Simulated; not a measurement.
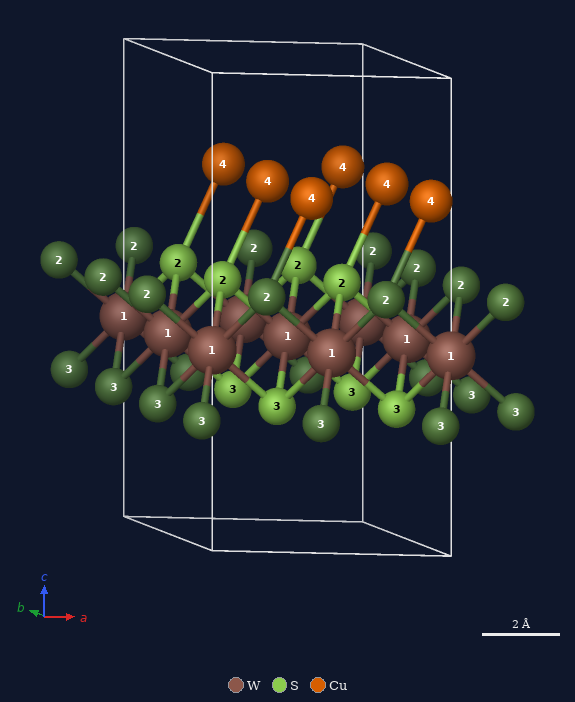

**Figure 1.** The structure as given in the input (ball-and-stick view of the 2 × 2 repeat of the cell, with the vacuum cut short, seen slightly off an axis; neighbours outside the cell are drawn fainter; atoms are numbered from 1 in the order of the input).

## CuWS2: single-point calculation (part 1 of 2)

- system: CuWS2 (slab, 4 atoms in the cell)
- method: DFT PBE+D3(BJ), scalar-relativistic, plane waves, PAW, PAW set soft_1, spin-polarised

Figures and captions count atoms from 1; the log counts them from 0 in places.

## The program's output
```
Engine: dft, aarch64-unknown-linux-gnu
Pseudopotentials: kind: paw
Pseudopotential: W, paw, valence charge 14, recommended cutoff 420 eV (normal), [file]
Pseudopotential: S, paw, valence charge 6, recommended cutoff 420 eV (normal), [file]
Pseudopotential: Cu, paw, valence charge 19, recommended cutoff 420 eV (normal), [file]
Functional definition: PBE
  parameter kappa = 0.804
  parameter beta = 0.06672455060314922
  exchange = pbe_x(kappa = kappa, mu = beta*pi^2/3)
  correlation = pbe_c(beta = beta)
Crystal: 4 atoms, lattice volume = 176.391 Å³
Basis set: ecut = 420 eV, 3427 PW (Γ), exchange–correlation on 48×48×288 points (8 copies of the dense FFT grid, shifted against one another)
Bands: 28, of which v1, the nominal top of the filled ones, is band 23 counted from 1 (22 counted from 0)
Symmetry: 1 space group operations
k-points: 41 of 81 (time reversal used)
Non-local potential: W, projectors of the file, l = 0: 3, l = 1: 2, l = 2: 2, l = 3: 1
Non-local potential: S, projectors of the file, l = 0: 2, l = 1: 2, l = 2: 1
Non-local potential: Cu, projectors of the file, l = 0: 3, l = 1: 2, l = 2: 3, l = 3: 1
PAW form: soft (Blöchl's): semilocal exchange-correlation on the pseudo side does not see the compensation charge
PAW one-centre angular grid: W, 590 points (default); XC on 64 Gauss nodes
PAW one-centre angular grid: S, 110 points (default); XC on 64 Gauss nodes
PAW one-centre angular grid: Cu, 590 points (default); XC on 64 Gauss nodes
Initial density: superposition of atomic densities (neutral atoms: chi_scale 0, normalization atom)
Starting moments: Σ|m| = 1 μB on 1 of 4 sites
Initial wavefunctions: pseudopotential atomic-orbital guess
Functional: x = pbe(κ = 0.804, μ = 0.2195149727645171), c = pbe(β = 0.06672455060314922)
SCF iter   1: F=—  HF=-18818.293596 eV  |F-HF|=—  |Δ(HF+E_count)|=         —  Δρ=1.22e-1 (↑5.38e-2 ↓1.22e-1)  dr2=1.20e2  dr2_m=2.01e0  M=1.970 μB ∫|m|=1.994 μB  β_m=1.00  ethr=3.10e-3  p=-0.000 e·Å  D=-2.01e-6 V/Å  ΔV_dip=0.00 eV  dr2_dipole=2.92e1  V_vac-E_F(+/−)=4.70/4.70 eV  ⟨swp⟩=10.3  Hψ=13675  notcnv=0
efield: sawtooth ramp at fractional position 0.8173 (placed from the atoms, in the widest stretch of the axis that holds none; the zero of the levels goes with the place), width 0.0400; the density the first Hamiltonian is built on has a dipole p = -0.000 e·Å; the dipole correction subtracts the counter field D = -2.01e-6 V/Å, which shifts the + side's vacuum level by +0.00 eV against the − side's; the planar-averaged density in the ramp window peaks in size at 1.8e-5 e/Å³
preconditioner: auto → LDOS  [metal: Δε(μ)=0.011 eV  Ē_g=6.982 eV  σ=0.100 eV  W_gap=0.06  n_scr=14 (ndim 8)  ℏωp=15.1 eV  f_vac=0.553  D(μ)=8.08/eV (n_scr^D=84)]
spin=Collinear: LDOS preconditioning applied to the charge; magnetization (m = ρ↑ − ρ↓) channel mixes plain (no charge-response kernel on spin).
SCF iter   2: F=—  HF=-18816.107558 eV  |F-HF|=—  |Δ(HF+E_count)|=    2.19e0  Δρ=7.55e-2 (↑7.55e-2 ↓3.18e-2)  dr2=4.48e1  dr2_m=9.31e-1  M=1.274 μB ∫|m|=1.339 μB  β_m=0.30  ethr=3.10e-3  p=0.009 e·Å  D=9.41e-3 V/Å  ΔV_dip=-0.19 eV  dr2_dipole=1.07e1  V_vac-E_F(+/−)=4.65/4.84 eV  ⟨swp⟩=2.1  Hψ=4559  notcnv=0  defer=39  κ⁻¹=1.0e0(r=1)
SCF iter   3: F=—  HF=-18815.494957 eV  |F-HF|=—  |Δ(HF+E_count)|=   6.13e-1  Δρ=6.24e-2 (↑6.24e-2 ↓5.31e-2)  dr2=9.95e-1  dr2_m=5.28e0  M=0.075 μB ∫|m|=0.363 μB  β_m=0.30  ethr=3.10e-3  p=0.027 e·Å  D=2.72e-2 V/Å  ΔV_dip=-0.55 eV  dr2_dipole=4.63e-2  V_vac-E_F(+/−)=4.52/5.07 eV  ⟨swp⟩=2.4  Hψ=4072  notcnv=0  defer=45  κ⁻¹=4.1e-3(r=2)
SCF iter   4: F=—  HF=-18815.864294 eV  |F-HF|=—  |Δ(HF+E_count)|=   3.69e-1  Δρ=4.65e-2 (↑4.65e-2 ↓4.11e-2)  dr2=2.99e-1  dr2_m=3.05e0  M=0.038 μB ∫|m|=0.251 μB  β_m=0.30  ethr=2.21e-3  p=0.019 e·Å  D=1.98e-2 V/Å  ΔV_dip=-0.40 eV  dr2_dipole=1.33e-2  V_vac-E_F(+/−)=4.64/5.04 eV  ⟨swp⟩=1.8  Hψ=3110  notcnv=0  defer=68  κ⁻¹=1.6e-3(r=3)
SCF iter   5: F=—  HF=-18816.180667 eV  |F-HF|=—  |Δ(HF+E_count)|=   3.16e-1  Δρ=3.37e-2 (↑3.37e-2 ↓3.15e-2)  dr2=6.13e-2  dr2_m=1.71e0  M=0.017 μB ∫|m|=0.184 μB  β_m=0.30  ethr=6.65e-4  p=0.007 e·Å  D=6.91e-3 V/Å  ΔV_dip=-0.14 eV  dr2_dipole=1.38e-2  V_vac-E_F(+/−)=4.85/4.99 eV  ⟨swp⟩=2.5  Hψ=3084  notcnv=0  defer=70  κ⁻¹=1.0e-4(r=4)
SCF iter   6: F=—  HF=-18816.333539 eV  |F-HF|=—  |Δ(HF+E_count)|=   1.53e-1  Δρ=2.50e-2 (↑2.50e-2 ↓2.29e-2)  dr2=2.36e-2  dr2_m=9.27e-1  M=0.010 μB ∫|m|=0.141 μB  β_m=0.30  ethr=1.36e-4  p=0.008 e·Å  D=7.85e-3 V/Å  ΔV_dip=-0.16 eV  dr2_dipole=3.79e-3  V_vac-E_F(+/−)=4.84/5.00 eV  ⟨swp⟩=2.0  Hψ=3180  notcnv=0  defer=70  κ⁻¹=5.1e-5(r=5)
SCF iter   7: F=—  HF=-18816.417121 eV  |F-HF|=—  |Δ(HF+E_count)|=   8.36e-2  Δρ=1.79e-2 (↑1.79e-2 ↓1.75e-2)  dr2=4.56e-3  dr2_m=5.08e-1  M=0.005 μB ∫|m|=0.107 μB  β_m=0.30  ethr=5.24e-5  p=0.006 e·Å  D=6.21e-3 V/Å  ΔV_dip=-0.13 eV  dr2_dipole=1.13e-3  V_vac-E_F(+/−)=4.89/5.02 eV  ⟨swp⟩=2.3  Hψ=3493  notcnv=0  defer=67
Mixer restart at iter 7: flushing history
spin-set hold released at iteration 7 (site moments contracting): the magnetisation degrees of freedom join the quasi-Newton model from the next iteration; the mixer history was flushed
SCF iter   8: F=—  HF=-18816.442721 eV  |F-HF|=—  |Δ(HF+E_count)|=   2.56e-2  Δρ=1.32e-2 (↑1.29e-2 ↓1.32e-2)  dr2=6.47e-4  dr2_m=2.75e-1  M=0.003 μB ∫|m|=0.082 μB  β_m=0.65  ethr=1.01e-5  p=0.008 e·Å  D=8.58e-3 V/Å  ΔV_dip=-0.17 eV  dr2_dipole=7.24e-5  V_vac-E_F(+/−)=4.85/5.03 eV  ⟨swp⟩=2.0  Hψ=3784  notcnv=0  defer=67
density mixer auto → msr1: a metal under ldos (density of states about μ 0.90 of a free-electron gas's, 14 screened modes)
SCF iter   9: F=—  HF=-18816.482681 eV  |F-HF|=—  |Δ(HF+E_count)|=   4.00e-2  Δρ=2.55e-3 (↑2.55e-3 ↓1.83e-3)  dr2=1.47e-1  dr2_m=2.67e-4  M=-0.001 μB ∫|m|=0.013 μB  β_m=0.46  ethr=1.44e-6  p=-0.006 e·Å  D=-6.10e-3 V/Å  ΔV_dip=0.12 eV  dr2_dipole=5.20e-2  V_vac-E_F(+/−)=5.15/5.03 eV  ⟨swp⟩=3.1  Hψ=5302  notcnv=0  defer=67
SCF iter  10: F=—  HF=-18816.472909 eV  |F-HF|=—  |Δ(HF+E_count)|=   9.77e-3  Δρ=2.21e-4 (↑2.21e-4 ↓2.03e-4)  dr2=2.83e-4  dr2_m=6.57e-5  M=-0.001 μB ∫|m|=0.011 μB  β_m=0.58  ethr=1.44e-6  p=0.010 e·Å  D=9.79e-3 V/Å  ΔV_dip=-0.20 eV  dr2_dipole=1.12e-4  V_vac-E_F(+/−)=4.84/5.04 eV  ⟨swp⟩=3.0  Hψ=5067  notcnv=0  defer=67
SCF iter  11: F=—  HF=-18816.473129 eV  |F-HF|=—  |Δ(HF+E_count)|=   2.20e-4  Δρ=2.58e-4 (↑1.37e-4 ↓2.58e-4)  dr2=1.84e-4  dr2_m=2.01e-5  M=-0.000 μB ∫|m|=0.007 μB  β_m=0.65  ethr=6.30e-7  p=0.008 e·Å  D=7.88e-3 V/Å  ΔV_dip=-0.16 eV  dr2_dipole=2.31e-5  V_vac-E_F(+/−)=4.88/5.04 eV  ⟨swp⟩=2.1  Hψ=3144  notcnv=0  defer=67
SCF iter  12: F=—  HF=-18816.473251 eV  |F-HF|=—  |Δ(HF+E_count)|=   1.22e-4  Δρ=3.80e-4 (↑3.80e-4 ↓2.64e-4)  dr2=4.93e-4  dr2_m=8.56e-6  M=-0.000 μB ∫|m|=0.004 μB  β_m=0.50  ethr=4.09e-7  p=0.010 e·Å  D=9.77e-3 V/Å  ΔV_dip=-0.20 eV  dr2_dipole=3.79e-5  V_vac-E_F(+/−)=4.84/5.04 eV  ⟨swp⟩=2.3  Hψ=4101  notcnv=0  defer=67
SCF iter  13: F=—  HF=-18816.473172 eV  |F-HF|=—  |Δ(HF+E_count)|=   7.89e-5  Δρ=2.09e-5 (↑2.09e-5 ↓1.78e-5)  dr2=5.06e-6  dr2_m=4.86e-7  M=0.000 μB ∫|m|=0.001 μB  β_m=0.45  ethr=4.09e-7  p=0.009 e·Å  D=8.84e-3 V/Å  ΔV_dip=-0.18 eV  dr2_dipole=1.67e-6  V_vac-E_F(+/−)=4.86/5.04 eV  ⟨swp⟩=2.0  Hψ=3335  notcnv=0  defer=67
SCF iter  14: F=—  HF=-18816.473155 eV  |F-HF|=—  |Δ(HF+E_count)|=   1.73e-5  Δρ=9.74e-6 (↑9.74e-6 ↓8.87e-6)  dr2=4.99e-8  dr2_m=1.26e-7  M=0.000 μB ∫|m|=0.000 μB  β_m=0.64  ethr=2.22e-10  p=0.008 e·Å  D=8.66e-3 V/Å  ΔV_dip=-0.18 eV  dr2_dipole=2.47e-9  V_vac-E_F(+/−)=4.87/5.04 eV  ⟨swp⟩=13.1  Hψ=12864  notcnv=0
SCF iter  15: F=—  HF=-18816.473155 eV  |F-HF|=—  |Δ(HF+E_count)|=   3.11e-7  Δρ=3.04e-6 (↑2.76e-6 ↓3.04e-6)  dr2=8.18e-9  dr2_m=1.30e-8  M=0.000 μB ∫|m|=0.000 μB  β_m=0.71  ethr=1.11e-10  p=0.008 e·Å  D=8.67e-3 V/Å  ΔV_dip=-0.18 eV  dr2_dipole=2.00e-9  V_vac-E_F(+/−)=4.87/5.04 eV  ⟨swp⟩=6.1  Hψ=8794  notcnv=0
SCF iter  16: F=—  HF=-18816.473155 eV  |F-HF|=—  |Δ(HF+E_count)|=   2.61e-8  Δρ=6.80e-7 (↑6.80e-7 ↓5.85e-7)  dr2=1.21e-9  dr2_m=5.37e-10  M=0.000 μB ∫|m|=0.000 μB  β_m=0.70  ethr=1.82e-11  p=0.008 e·Å  D=8.67e-3 V/Å  ΔV_dip=-0.18 eV  dr2_dipole=3.96e-12  V_vac-E_F(+/−)=4.87/5.04 eV  ⟨swp⟩=4.8  Hψ=7454  notcnv=0
SCF iter  17: F=—  HF=-18816.473155 eV  |F-HF|=—  |Δ(HF+E_count)|=   1.12e-9  Δρ=2.20e-7 (↑2.20e-7 ↓2.18e-7)  dr2=3.16e-10  dr2_m=5.05e-11  M=0.000 μB ∫|m|=0.000 μB  β_m=0.68  ethr=2.70e-12  p=0.008 e·Å  D=8.67e-3 V/Å  ΔV_dip=-0.18 eV  dr2_dipole=5.50e-13  V_vac-E_F(+/−)=4.87/5.04 eV  ⟨swp⟩=3.1  Hψ=5569  notcnv=0
SCF iter  18: F=-18816.473155 eV  HF=-18816.473155 eV  |F-HF|=3.64e-12  |Δ(HF+E_count)|=  1.20e-10  Δρ=8.28e-8 (↑8.28e-8 ↓8.26e-8)  dr2=1.15e-11  dr2_m=9.64e-12  M=0.000 μB ∫|m|=0.000 μB  ethr=1.00e-12  p=0.008 e·Å  D=8.67e-3 V/Å  ΔV_dip=-0.18 eV  dr2_dipole=4.07e-13  V_vac-E_F(+/−)=4.87/5.04 eV  ⟨swp⟩=2.0  Hψ=4057  notcnv=0
SCF 1 converged in 18 iterations: F = -18816.473155 eV  dr2 = 1.15e-11
  greatest PAW one-centre occupation: 1.000 electrons in one spin orbital (limit 2), on the Cu atom at site 3 (counted from 0), in its partial waves of l = 0
```

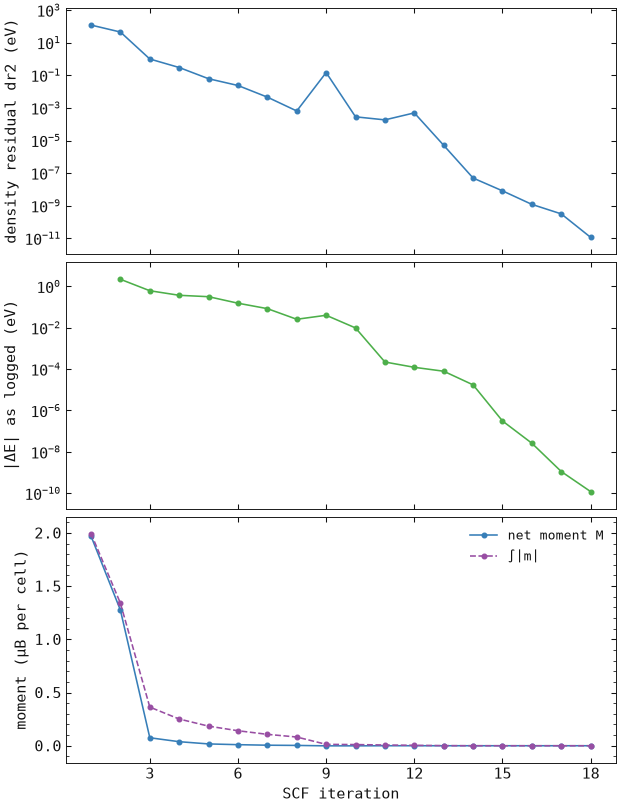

**Figure 2.** Convergence of the self-consistent field: density residual dr2, size of the energy change and magnetic moment against the SCF iteration. The residual falls unevenly and jumps up by a factor of two or more 2 times on the way down. The net moment goes from 2.0 to 0.0 μB per cell, and ∫|m| falls to zero.

Timing: the PBE+D3(BJ) single point behind this (4 atoms in its input) needed 60 s (wall time) on one thread of Arm Neoverse V2, with a peak memory of 0.58 GiB. Command: `dft run input.yaml --threads 1 --pin off --max-ram 3072MiB --backend cpu --events-out ev --progress --plain --runs-dir out`. The host was shared, so the time is rough. The program was a development build.
